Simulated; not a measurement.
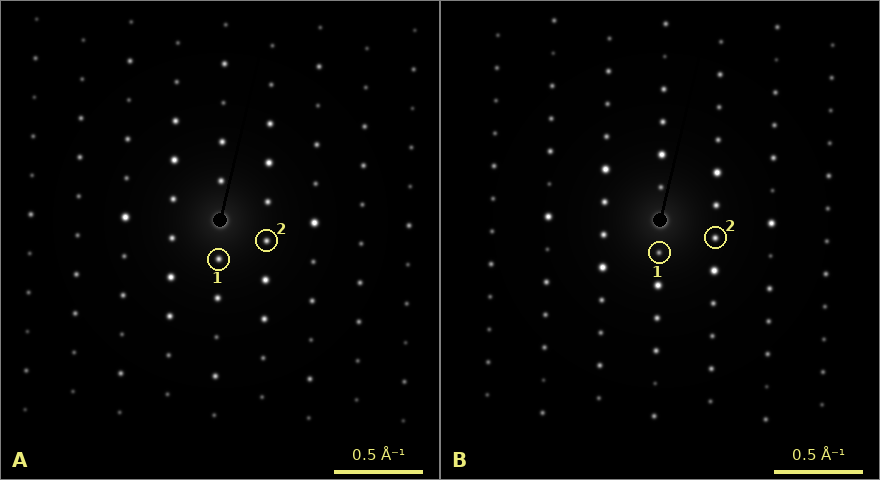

Kinematic electron diffraction patterns (200 kV, B = 0.5 Å², same scale) along [010] of the run's own cell, for the start and the end of one relaxation of SrB4 with the program, DFT, PAW plane waves, pbesol. k mesh 7×7×7. The start is a generated model structure, and the relaxation ends in the nearest stationary point of its symmetry, not necessarily the ground state. Spot 1 is 0 0 -1 and spot 2 is -1 0 -1 in both.

Start structure:

```yaml
crystal:
  lattice:
    - [0.00000, 3.68820, 0.00000]
    - [3.68820, 0.00000, 0.00000]
    - [1.84410, 1.84410, -4.46488]
  atoms:
    - { symbol: Sr, position: [0.00000, 0.00000, 0.00000] }
    - { symbol: B, position: [0.38000, 0.38000, 0.24000] }
    - { symbol: B, position: [0.62000, 0.62000, 0.76000] }
    - { symbol: B, position: [0.75000, 0.25000, 0.50000] }
    - { symbol: B, position: [0.25000, 0.75000, 0.50000] }
```

Which pattern belongs to the start structure, and which to the relaxed one?

A is the start: its cell gives d(1) = 4.465 Å, d(2) = 3.409 Å and an angle of 67.6°. B is the relaxed structure, with d(1) = 5.333 Å (+19.4 %), d(2) = 2.999 Å (-12.0 %) and 73.7°.

Name reflections whose intensity changes strongly on relaxation.

0 0 3 goes from 2.9 to 23 % of the strongest spot; 1 0 5 goes from 1.8 to 13 % of the strongest spot; 0 0 1 goes from 29 to 8.1 % of the strongest spot.

Summarise the relaxation behind the change.

The volume changed by -14.3 % to 10.41 Å³ an atom; with the mean shift removed, the atoms moved by up to 0.48 Å relative to the cell; the space group stayed I4/mmm (No. 139); the free energy fell by 360 meV an atom. Relaxed cell: a = 3.125 Å, b = 3.125 Å, c = 5.772 Å, α = 74.30°, β = 74.30°, γ = 90.00°.

The run behind this (5 atoms in its input) took 60 s (wall time) on 2 threads of Intel Xeon Platinum 8259CL (Skylake/Cascade Lake). Command: `dft run input.yaml --threads 2 --pin off --max-ram 3584MiB --backend cpu --events-out ev --progress --plain --runs-dir out`. The host was shared, and the program was a development build.
